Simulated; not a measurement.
# Simulated STM of Rh(221)

Aim: Tersoff-Hamann images and vacuum spectra of Rh(221).

Calculated with an electronic-structure code; plane-wave DFT, PBE-D3(BJ), built-in PAW, in the first sound run; inputs show where later runs differ.

## 1. The structure

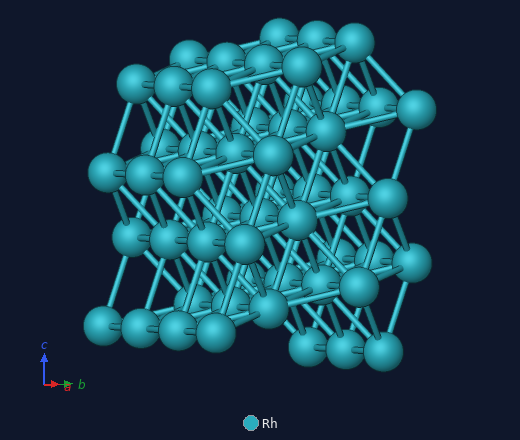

The starting structure, seen from the side, with the c axis up (rhodium blue). 3×1×1 cells are drawn. Some periodic images of atoms are drawn too.

The cell holds 15 atoms: 15 Rh. Cell: a = 2.687 Å, b = 8.061 Å, c = 25.867 Å, α = 90.0°, β = 90.0°, γ = 90.0°. Vacuum lies along c.

## 2. Relaxation

The structure is relaxed first, because levels and dipoles at a surface follow the positions of the outer atoms.

input.yaml

```yaml
crystal:
  lattice:
    - [2.68700577, 0.0, 0.0]
    - [0.0, 8.06101731, 0.0]
    - [0.0, 0.0, 25.8666666667]
  atoms:
    - { symbol: Rh, position: [0.5, 0.83333333, 0.3286082474] }
    - { symbol: Rh, position: [0.0, 0.11111111, 0.3530927835] }
    - { symbol: Rh, position: [0.5, 0.38888889, 0.3775773196] }
    - { symbol: Rh, position: [0.0, 0.66666667, 0.4020618557] }
    - { symbol: Rh, position: [0.5, 0.94444444, 0.4265463918] }
    - { symbol: Rh, position: [0.0, 0.22222222, 0.4510309278] }
    - { symbol: Rh, position: [0.5, 0.5, 0.4755154639] }
    - { symbol: Rh, position: [0.0, 0.77777778, 0.5] }
    - { symbol: Rh, position: [0.5, 0.05555556, 0.5244845361] }
    - { symbol: Rh, position: [0.0, 0.33333333, 0.5489690722] }
    - { symbol: Rh, position: [0.5, 0.61111111, 0.5734536082] }
    - { symbol: Rh, position: [0.0, 0.88888889, 0.5979381443] }
    - { symbol: Rh, position: [0.5, 0.16666667, 0.6224226804] }
    - { symbol: Rh, position: [0.0, 0.44444444, 0.6469072165] }
    - { symbol: Rh, position: [0.5, 0.72222222, 0.6713917526] }
kpoints:
  mp_grid: { grid: [10, 4, 1] }
hamiltonian:
  xc: pbe
  dispersion: d3bj
scf:
  occupations: { method: fermi_dirac, width: 0.1 }
  convergence: { dr2_threshold: 1.0e-08 }
efield:
  axis: 3
  dipole_correction: true
  ramp_position: 0.97
  ramp_width: 0.06
relax:
  f_tol: 0.015
  max_steps: 90
  constraints: [{ sites: [0, 1, 2, 3, 4] }]
output:
  write_potential: true
  write_density: true
  volumetric_format: npy
```

On the command line:

```bash
$ dft run input.yaml --threads 4 --pin off --max-ram 12288MiB --backend cpu --events-out ev --progress --plain --runs-dir out
```

Numbers of over 12 decimals in the logs are rounded to 6 here.

Output:

```text
Engine: dft, aarch64-unknown-linux-gnu
Pseudopotentials: kind: paw
Pseudopotential: Rh, paw, valence charge 17, recommended cutoff 420 eV (normal), Rh.paw
Functional definition: PBE
  parameter kappa = 0.804
  parameter beta = 0.066725
  exchange = pbe_x(kappa = kappa, mu = beta*pi^2/3)
  correlation = pbe_c(beta = beta)
Crystal: 15 atoms, lattice volume = 560.272 Å³
Basis set: ecut = 420 eV, 11025 PW (Γ), exchange–correlation on 36×108×360 points (8 copies of the dense FFT grid, shifted against one another)
Bands: 153, of which v1, the nominal top of the filled ones, is band 128 counted from 1 (127 counted from 0)
Symmetry: 2 space group operations
k-points: 18 of 40 (time reversal used)
Non-local potential: Rh, projectors of the file, l = 0: 3, l = 1: 2, l = 2: 2, l = 3: 1
PAW form: soft (Blöchl's): semilocal exchange-correlation on the pseudo side does not see the compensation charge
PAW one-centre angular grid: Rh, 590 points (default); XC on 64 Gauss nodes
Initial density: superposition of atomic densities (neutral atoms: chi_scale 0, normalization atom), corrected by the library's trained network
Initial wavefunctions: pseudopotential atomic-orbital guess
Functional: x = pbe(κ = 0.804, μ = 0.219515), c = pbe(β = 0.066725)
SCF iter   1: F=—  HF=-96044.661794 eV  |F-HF|=—  |Δ(HF+E_count)|=         —  Δρ=5.47e-3  dr2=4.91e-1  ethr=1.77e-3  p=-0.000 e·Å  D=-9.60e-10 V/Å  ΔV_dip=0.00 eV  dr2_dipole=2.33e-7  V_vac-E_F(+/−)=4.68/4.68 eV  ⟨swp⟩=7.8  Hψ=11982  notcnv=0  defer=41
efield: sawtooth ramp at fractional position 0.9700 (set: `efield.ramp_position`, or a place that a band, a saddle search or an elastic batch's reference lends), width 0.0600; the density the first Hamiltonian is built on has a dipole p = -0.000 e·Å; the dipole correction subtracts the counter field D = -9.60e-10 V/Å, which shifts the + side's vacuum level by +0.00 eV against the − side's; the planar-averaged density in the ramp window peaks in size at 1.1e-5 e/Å³
preconditioner: auto → LDOS  [metal: Δε(μ)=0.014 eV  Ē_g=5.310 eV  σ=0.100 eV  W_gap=0.04  n_scr=106 (ndim 8)  ℏωp=18.2 eV  f_vac=0.574  D(μ)=24.19/eV (n_scr^D=202)  β→1.0]
SCF iter   2: F=—  HF=-96044.663314 eV  |F-HF|=—  |Δ(HF+E_count)|=   1.52e-3  Δρ=2.15e-3  dr2=1.98e-2  ethr=1.93e-4  p=-0.000 e·Å  D=-6.51e-6 V/Å  ΔV_dip=0.00 eV  dr2_dipole=5.57e-7  V_vac-E_F(+/−)=4.87/4.87 eV  ⟨swp⟩=2.1  Hψ=3788  notcnv=0  defer=65
SCF iter   3: F=—  HF=-96044.662364 eV  |F-HF|=—  |Δ(HF+E_count)|=   9.50e-4  Δρ=1.22e-3  dr2=1.36e-2  ethr=7.75e-6  p=-0.000 e·Å  D=-8.58e-7 V/Å  ΔV_dip=0.00 eV  dr2_dipole=1.18e-8  V_vac-E_F(+/−)=4.85/4.85 eV  ⟨swp⟩=3.1  Hψ=6068  notcnv=0  defer=65
SCF iter   4: F=—  HF=-96044.660190 eV  |F-HF|=—  |Δ(HF+E_count)|=   2.17e-3  Δρ=4.81e-4  dr2=1.78e-3  ethr=5.34e-6  p=-0.000 e·Å  D=-5.91e-9 V/Å  ΔV_dip=0.00 eV  dr2_dipole=1.17e-8  V_vac-E_F(+/−)=4.86/4.86 eV  ⟨swp⟩=2.1  Hψ=3878  notcnv=0  defer=65
SCF iter   5: F=—  HF=-96044.660072 eV  |F-HF|=—  |Δ(HF+E_count)|=   1.18e-4  Δρ=1.12e-4  dr2=1.44e-4  ethr=6.98e-7  p=-0.000 e·Å  D=-1.83e-7 V/Å  ΔV_dip=0.00 eV  dr2_dipole=4.92e-10  V_vac-E_F(+/−)=4.86/4.86 eV  ⟨swp⟩=2.5  Hψ=4034  notcnv=0  defer=65
SCF iter   6: F=—  HF=-96044.660097 eV  |F-HF|=—  |Δ(HF+E_count)|=   2.48e-5  Δρ=3.13e-5  dr2=1.35e-5  ethr=5.66e-8  p=-0.000 e·Å  D=-2.06e-8 V/Å  ΔV_dip=0.00 eV  dr2_dipole=6.62e-11  V_vac-E_F(+/−)=4.86/4.86 eV  ⟨swp⟩=2.1  Hψ=4041  notcnv=0  defer=65
SCF iter   7: F=—  HF=-96044.659740 eV  |F-HF|=—  |Δ(HF+E_count)|=   3.57e-4  Δρ=1.29e-5  dr2=1.30e-6  ethr=5.28e-9  p=0.000 e·Å  D=3.03e-8 V/Å  ΔV_dip=-0.00 eV  dr2_dipole=1.76e-11  V_vac-E_F(+/−)=4.86/4.86 eV  ⟨swp⟩=2.1  Hψ=3949  notcnv=0  defer=65
SCF iter   8: F=—  HF=-96044.659743 eV  |F-HF|=—  |Δ(HF+E_count)|=   2.80e-6  Δρ=3.94e-6  dr2=1.24e-7  ethr=5.11e-10  p=0.000 e·Å  D=6.10e-9 V/Å  ΔV_dip=-0.00 eV  dr2_dipole=5.67e-13  V_vac-E_F(+/−)=4.86/4.86 eV  ⟨swp⟩=2.1  Hψ=3949  notcnv=0  defer=64
SCF iter   9: F=—  HF=-96044.659743 eV  |F-HF|=—  |Δ(HF+E_count)|=   4.44e-7  Δρ=1.49e-6  dr2=2.50e-8  ethr=4.85e-11  p=0.000 e·Å  D=2.26e-9 V/Å  ΔV_dip=-0.00 eV  dr2_dipole=2.53e-13  V_vac-E_F(+/−)=4.86/4.86 eV  ⟨swp⟩=2.2  Hψ=4037  notcnv=0  defer=64
SCF iter  10: F=-96044.659743 eV  HF=-96044.659743 eV  |F-HF|=2.57e-8  |Δ(HF+E_count)|=   6.21e-8  Δρ=6.14e-7  dr2=3.74e-9  ethr=3.92e-12  p=0.000 e·Å  D=3.00e-9 V/Å  ΔV_dip=-0.00 eV  dr2_dipole=2.30e-14  V_vac-E_F(+/−)=4.86/4.86 eV  ⟨swp⟩=9.2  Hψ=18580  notcnv=0
SCF 1 converged in 10 iterations: F = -96044.659743 eV  dr2 = 3.74e-9
  greatest PAW one-centre occupation: 1.000 electrons in one spin orbital (limit 2), on the Rh atom at site 6 (counted from 0), in its partial waves of l = 0
relax step   1: F+E_penalty+E_count = -96044.65974314 eV  Δ(F+E_penalty+E_count) = +0.000e0 eV  max|allowed force component| = 8.319e-1 eV/Å  Δτ_max = 0.0000 Å  (10 SCF iters, accepted)
Initial density: handed on by an earlier stage of this run
Initial wavefunctions: those handed on with the density
iter 1 solved again at ethr=2.74e-3 eV; its pass at ethr=3.10e-3 eV (dr2=6.99e0 eV) is discarded
SCF iter   1: F=—  HF=-96044.836635 eV  |F-HF|=—  |Δ(HF+E_count)|=         —  Δρ=1.49e-2  dr2=6.03e0  ethr=2.74e-3  p=0.000 e·Å  D=2.93e-7 V/Å  ΔV_dip=-0.00 eV  dr2_dipole=1.89e0  V_vac-E_F(+/−)=4.84/4.84 eV  ⟨swp⟩=1.1  Hψ=8931  notcnv=0  defer=87
efield: sawtooth ramp at fractional position 0.9700 (set: `efield.ramp_position`, or a place that a band, a saddle search or an elastic batch's reference lends), width 0.0600; the density the first Hamiltonian is built on has a dipole p = 0.000 e·Å; the dipole correction subtracts the counter field D = 2.93e-7 V/Å, which shifts the + side's vacuum level by -0.00 eV against the − side's; the planar-averaged density in the ramp window peaks in size at 3.8e-6 e/Å³
preconditioner: auto → LDOS  [metal: Δε(μ)=0.004 eV  Ē_g=5.388 eV  σ=0.100 eV  W_gap=0.01  n_scr=106 (ndim 8)  ℏωp=18.2 eV  f_vac=0.579  D(μ)=24.46/eV (n_scr^D=206)  β→1.0]
SCF iter   2: F=—  HF=-96044.743501 eV  |F-HF|=—  |Δ(HF+E_count)|=   9.31e-2  Δρ=5.44e-3  dr2=1.37e-1  ethr=2.36e-3  p=-0.002 e·Å  D=-6.48e-4 V/Å  ΔV_dip=0.02 eV  dr2_dipole=1.33e-2  V_vac-E_F(+/−)=4.89/4.87 eV  ⟨swp⟩=2.3  Hψ=3001  notcnv=0  defer=86
SCF iter   3: F=—  HF=-96044.740383 eV  |F-HF|=—  |Δ(HF+E_count)|=   3.12e-3  Δρ=3.83e-3  dr2=9.28e-2  ethr=5.38e-5  p=0.008 e·Å  D=2.49e-3 V/Å  ΔV_dip=-0.06 eV  dr2_dipole=5.78e-3  V_vac-E_F(+/−)=4.80/4.87 eV  ⟨swp⟩=3.0  Hψ=6285  notcnv=0  defer=87
[...]
SCF iter   1: F=—  HF=-96044.736388 eV  |F-HF|=—  |Δ(HF+E_count)|=         —  Δρ=2.01e-3  dr2=9.76e-2  ethr=3.38e-4  p=-0.000 e·Å  D=-9.51e-5 V/Å  ΔV_dip=0.00 eV  dr2_dipole=2.94e-2  V_vac-E_F(+/−)=4.86/4.86 eV  ⟨swp⟩=2.9  Hψ=3914  notcnv=0  defer=79
efield: sawtooth ramp at fractional position 0.9700 (set: `efield.ramp_position`, or a place that a band, a saddle search or an elastic batch's reference lends), width 0.0600; the density the first Hamiltonian is built on has a dipole p = -0.000 e·Å; the dipole correction subtracts the counter field D = -9.51e-5 V/Å, which shifts the + side's vacuum level by +0.00 eV against the − side's; the planar-averaged density in the ramp window peaks in size at 2.4e-6 e/Å³
preconditioner: auto → LDOS  [metal: Δε(μ)=0.005 eV  Ē_g=5.362 eV  σ=0.100 eV  W_gap=0.01  n_scr=106 (ndim 8)  ℏωp=18.2 eV  f_vac=0.578  D(μ)=24.19/eV (n_scr^D=202)  β→1.0]
SCF iter   2: F=—  HF=-96044.734683 eV  |F-HF|=—  |Δ(HF+E_count)|=   1.70e-3  Δρ=6.40e-4  dr2=1.70e-3  ethr=3.83e-5  p=0.000 e·Å  D=4.31e-5 V/Å  ΔV_dip=-0.00 eV  dr2_dipole=2.54e-5  V_vac-E_F(+/−)=4.87/4.87 eV  ⟨swp⟩=1.1  Hψ=3170  notcnv=0  defer=79
SCF iter   3: F=—  HF=-96044.734819 eV  |F-HF|=—  |Δ(HF+E_count)|=   1.36e-4  Δρ=4.28e-4  dr2=1.08e-3  ethr=6.67e-7  p=0.001 e·Å  D=2.02e-4 V/Å  ΔV_dip=-0.01 eV  dr2_dipole=6.03e-5  V_vac-E_F(+/−)=4.86/4.87 eV  ⟨swp⟩=3.1  Hψ=6091  notcnv=0  defer=79
SCF iter   4: F=—  HF=-96044.734603 eV  |F-HF|=—  |Δ(HF+E_count)|=   2.15e-4  Δρ=9.61e-5  dr2=7.78e-5  ethr=4.25e-7  p=0.000 e·Å  D=4.30e-5 V/Å  ΔV_dip=-0.00 eV  dr2_dipole=2.91e-8  V_vac-E_F(+/−)=4.86/4.87 eV  ⟨swp⟩=2.0  Hψ=4054  notcnv=0  defer=79
SCF iter   5: F=—  HF=-96044.733902 eV  |F-HF|=—  |Δ(HF+E_count)|=   7.01e-4  Δρ=4.06e-5  dr2=1.95e-5  ethr=3.05e-8  p=-0.000 e·Å  D=-2.22e-5 V/Å  ΔV_dip=0.00 eV  dr2_dipole=2.16e-7  V_vac-E_F(+/−)=4.87/4.87 eV  ⟨swp⟩=2.7  Hψ=4268  notcnv=0  defer=79
SCF iter   6: F=—  HF=-96044.734320 eV  |F-HF|=—  |Δ(HF+E_count)|=   4.17e-4  Δρ=1.58e-5  dr2=2.50e-6  ethr=7.65e-9  p=-0.000 e·Å  D=-4.78e-5 V/Å  ΔV_dip=0.00 eV  dr2_dipole=8.15e-8  V_vac-E_F(+/−)=4.87/4.87 eV  ⟨swp⟩=2.1  Hψ=3544  notcnv=0  defer=79
SCF iter   7: F=—  HF=-96044.734321 eV  |F-HF|=—  |Δ(HF+E_count)|=   1.56e-6  Δρ=3.82e-6  dr2=1.02e-7  ethr=9.79e-10  p=-0.000 e·Å  D=-6.82e-5 V/Å  ΔV_dip=0.00 eV  dr2_dipole=6.48e-10  V_vac-E_F(+/−)=4.87/4.87 eV  ⟨swp⟩=2.1  Hψ=3804  notcnv=0  defer=79
SCF iter   8: F=—  HF=-96044.734321 eV  |F-HF|=—  |Δ(HF+E_count)|=   2.63e-7  Δρ=1.16e-6  dr2=1.31e-8  ethr=4.01e-11  p=-0.000 e·Å  D=-7.58e-5 V/Å  ΔV_dip=0.00 eV  dr2_dipole=5.38e-10  V_vac-E_F(+/−)=4.87/4.87 eV  ⟨swp⟩=2.1  Hψ=4758  notcnv=0  defer=79
SCF iter   9: F=-96044.734321 eV  HF=-96044.734321 eV  |F-HF|=1.28e-8  |Δ(HF+E_count)|=   7.00e-8  Δρ=3.85e-7  dr2=1.57e-9  ethr=3.92e-12  p=-0.000 e·Å  D=-7.86e-5 V/Å  ΔV_dip=0.00 eV  dr2_dipole=8.40e-11  V_vac-E_F(+/−)=4.87/4.87 eV  ⟨swp⟩=9.1  Hψ=18305  notcnv=0
SCF 4 converged in 9 iterations: F = -96044.734321 eV  dr2 = 1.57e-9
relax step   4: F+E_penalty+E_count = -96044.73432141 eV  Δ(F+E_penalty+E_count) = -3.317e-3 eV  max|allowed force component| = 9.474e-3 eV/Å  Δτ_max = 0.0293 Å  (9 SCF iters, accepted)
NSCF: frozen V_eff on 18 k-points
the band table was solved once a step of the walk had ended and its energy, with any forces and stress, was formed, with the checks that follow a solve (13199 applications of the Hamiltonian). They found nothing against the state; the energy, forces and stress were not computed again (output.eigenvalues in the input reference)
WARN: The output density's exchange-correlation potential varies sharply where the density is thin. Do not read a vacuum level from v_tot or v_xc, or from such a field of the output density. On a cell that repeats whose density bears no net charge and no dipole along the vacuum's axis use v_es (v_loc + v_h of the components); under efield.dipole_correction with no amplitude use v_es + v_field, which holds any externa [...]
SCF converged after 9 iterations
Free energy (F): -96044.734321 eV
Harris-Foulkes:  -96044.734321 eV  (|F-HF|=1.28e-8)
Internal energy: -96043.932436 eV  (E = F + TS)
E sigma→0 (E₀):  -96044.333379 eV
Entropy (-TS):   -0.801885 eV (-53.459 meV/atom)
Fermi energy:    5.163273 eV
Dipole field:    D = -0.000086 V/Å  (p = -0.000266 e·Å, saw-weighted, corrected)
Work function:   Φ+ = 4.8678 eV   Φ− = 4.8656 eV
Levels:          The Fermi level and band energies are counted from a zero that moves with the ramp; work functions are not
--- Per-component energies (eV) ---
  E_band       = -5609.908048
  E_kinetic    = 8591.707346
  E_local      = -496836.960546  (includes V_loc(G=0)·N_el)
  E_nonlocal   = 5331.087425
  E_hartree    = 242771.621366
  E_xc         = -3319.435088
  E_vxc        = -4165.810975  (∫ρ·V_xc dr)
  E_paw        = -53807.987969  (= ΣΔE_a)
  E_vpaw       = -4073.195090  (= ΣTr[D̂ρ^β])
  E_aug_tail   = 0.012744  (compensation charges beyond the density's cutoff)
  E_efield     = 0.000000  (sawtooth field / dipole correction)
  E_vefield    = -0.000597  (∫n·V_field dr)
  E_ewald      = 201233.348502
  E_disp       = -7.326216  (pairwise vdW)
  E_smearing   = -0.801885  (= −TS)
  E_closure    = -0.000000  (closes the sum)
  Σ components = -96044.734321   (vs F -96044.734321, Δ=0.00e0)
--- Forces (eV/Å), atoms counted from 1 ---
  atom   1  Rh     0.00000000     0.22714677     0.80834229
  atom   2  Rh     0.00000000    -0.12922281     0.07716051
  atom   3  Rh     0.00000000    -0.09669678    -0.08389359
  atom   4  Rh     0.00000000    -0.07335831    -0.50250638
  atom   5  Rh     0.00000000     0.07184935    -0.29551420
  atom   6  Rh     0.00000000     0.00065017    -0.00342778
  atom   7  Rh     0.00000000     0.00018203     0.00029210
  atom   8  Rh     0.00000000     0.00051967     0.00074959
  atom   9  Rh     0.00000000    -0.00028916    -0.00187380
  atom  10  Rh     0.00000000     0.00024161     0.00075268
  atom  11  Rh     0.00000000    -0.00670879    -0.00945739
  atom  12  Rh     0.00000000     0.00023604     0.00150509
  atom  13  Rh     0.00000000    -0.00332241    -0.00085965
  atom  14  Rh     0.00000000     0.00489853    -0.00074238
  atom  15  Rh     0.00000000     0.00387358     0.00947357
  max |Σ_I F_I| component: 6.66e-7 eV/Å
--- Band table (eV; the first three rows and the last of 18) ---
  k-point 0: bands = [... 124 lower, 4.6270, 4.6336, 4.8137, 4.9268, 4.9893, 5.0102, 5.1020, 5.1383, ... 21 higher]
  k-point 1: bands = [... 124 lower, 4.7747, 4.8031, 4.8486, 5.0435, 5.1150, 5.1496, 5.2537, 5.3154, ... 21 higher]
  k-point 2: bands = [... 124 lower, 4.7755, 4.9050, 4.9602, 4.9839, 5.0578, 5.2082, 5.2419, 5.3187, ... 21 higher]
  k-point 17: bands = [... 124 lower, 5.6761, 5.6833, 5.7203, 5.7378, 5.8857, 5.9098, 5.9413, 5.9583, ... 21 higher]
--- Relaxed structure (4 steps of the walk, 4 accepted, 0 SCFs on fresh bases) ---
  F+E_penalty+E_count = -96044.73432141 eV   max|allowed force component| = 9.474e-3 eV/Å
  atoms:
    - { symbol: Rh, position: [0.500000, 0.833333, 0.3286082474] }
    - { symbol: Rh, position: [0.0, 0.111111, 0.3530927835] }
    - { symbol: Rh, position: [0.500000, 0.38888889, 0.3775773196] }
    - { symbol: Rh, position: [0.0, 0.666667, 0.4020618557] }
    - { symbol: Rh, position: [0.500000, 0.944444, 0.4265463918] }
    - { symbol: Rh, position: [0.0, 0.224182, 0.450069] }
    - { symbol: Rh, position: [0.500000, 0.500949, 0.475232] }
    - { symbol: Rh, position: [0.0, 0.778194, 0.499487] }
    - { symbol: Rh, position: [0.500000, 0.054861, 0.523084] }
    - { symbol: Rh, position: [0.0, 0.330819, 0.547454] }
    - { symbol: Rh, position: [0.500000, 0.610313, 0.571741] }
    - { symbol: Rh, position: [0.0, 0.891930, 0.598053] }
    - { symbol: Rh, position: [0.500000, 0.168250, 0.620740] }
    - { symbol: Rh, position: [0.0, 0.442939, 0.644210] }
    - { symbol: Rh, position: [0.500000, 0.716571, 0.666242] }
```

It took 3.9 min on 4 threads of Arm Neoverse V1, shared host; peak memory 2.2 GiB; 15 min of CPU time.

Step by step:

```tsv
step	energy less that of the first step (eV)	largest force component (eV/Å)
1	0.0000	0.8319
2	-0.0610	0.4693
3	-0.0713	0.2109
4	-0.0746	0.0095
```

The run keeps the 2 symmetry operations that it works with, so distortions that break them were not tested.

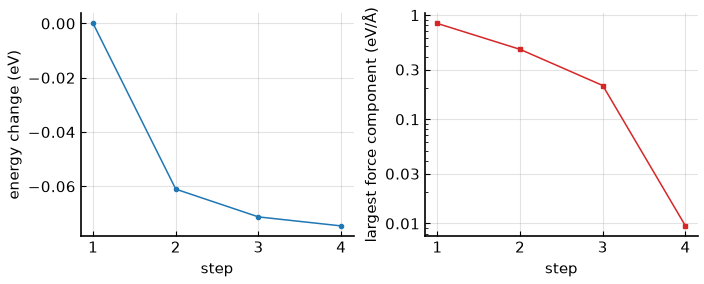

Energy and largest force along the relaxation.

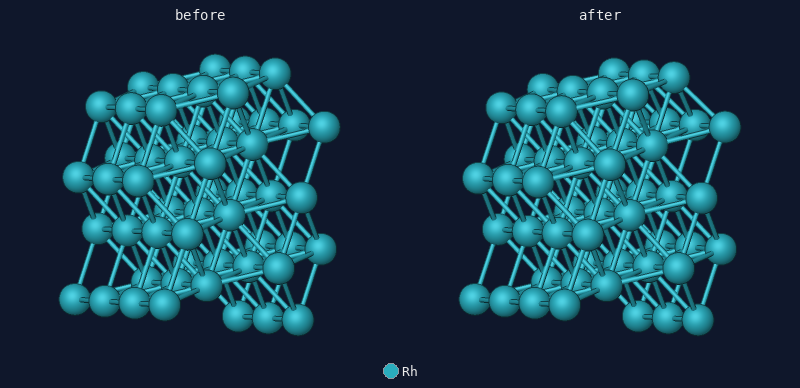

Before and after, at one scale.

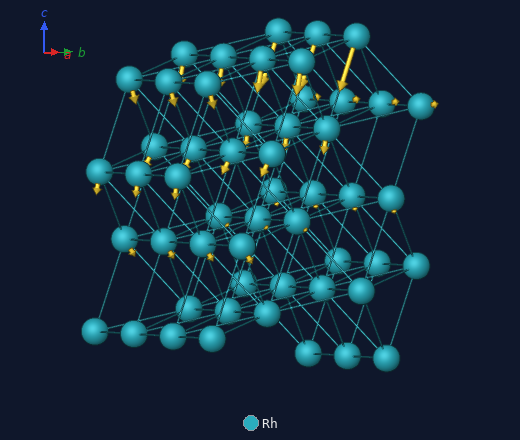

Displacements in the relaxation, exaggerated; the longest in the cell stands for 0.14 Å. 3×1×1 cells are drawn. Some periodic images of atoms are drawn too.

The atoms that moved most (Å):

```tsv
atom	dx	dy	dz	length
Rh15	0.000	-0.046	-0.133	0.141
Rh14	0.000	-0.012	-0.070	0.071
Rh13	0.000	0.013	-0.044	0.045
Rh11	0.000	-0.006	-0.044	0.045
Rh10	0.000	-0.020	-0.039	0.044
Rh9	0.000	-0.006	-0.036	0.037
Rh6	0.000	0.016	-0.025	0.029
Rh12	0.000	0.025	0.003	0.025
```

Final coordinates:

```cif
data_structure
_symmetry_space_group_name_H-M 'P 1'
_symmetry_Int_Tables_number 1
_cell_length_a 2.6870
_cell_length_b 8.0610
_cell_length_c 25.8667
_cell_angle_alpha 90.000
_cell_angle_beta 90.000
_cell_angle_gamma 90.000
_cell_volume 560.27
loop_
_atom_site_label
_atom_site_type_symbol
_atom_site_fract_x
_atom_site_fract_y
_atom_site_fract_z
_atom_site_occupancy
Rh1 Rh 0.50000 0.83333 0.32861 1
Rh2 Rh 0.00000 0.11111 0.35309 1
Rh3 Rh 0.50000 0.38889 0.37758 1
Rh4 Rh 0.00000 0.66667 0.40206 1
Rh5 Rh 0.50000 0.94444 0.42655 1
Rh6 Rh 0.00000 0.22418 0.45007 1
Rh7 Rh 0.50000 0.50095 0.47523 1
Rh8 Rh 0.00000 0.77819 0.49949 1
Rh9 Rh 0.50000 0.05486 0.52308 1
Rh10 Rh 0.00000 0.33082 0.54745 1
Rh11 Rh 0.50000 0.61031 0.57174 1
Rh12 Rh 0.00000 0.89193 0.59805 1
Rh13 Rh 0.50000 0.16825 0.62074 1
Rh14 Rh 0.00000 0.44294 0.64421 1
Rh15 Rh 0.50000 0.71657 0.66624 1
```

Numbers from this step:

```yaml
energy_at_zero_smearing: -96044.3334 eV
work_function_upper_face: 4.868 eV
dipole_along_the_normal: -2.66e-4 e·Å
```

The relaxation took 4 steps and lowered the energy by 0.075 eV; the largest force on the free atoms ends at 0.0095 eV/Å.

The work function of the upper face is 4.87 eV.

(Part 1 of 3 ends here.)

[Logs are printed without paths, hosts, clocks, repeated set-up lines and the standing remarks that a program may print on its own settings, such as how far it seeks lower states.]

[Hosts, paths, dates, database ids (printed as entryN), source tags and the programs' standing remarks are cut or masked in the printed files.]
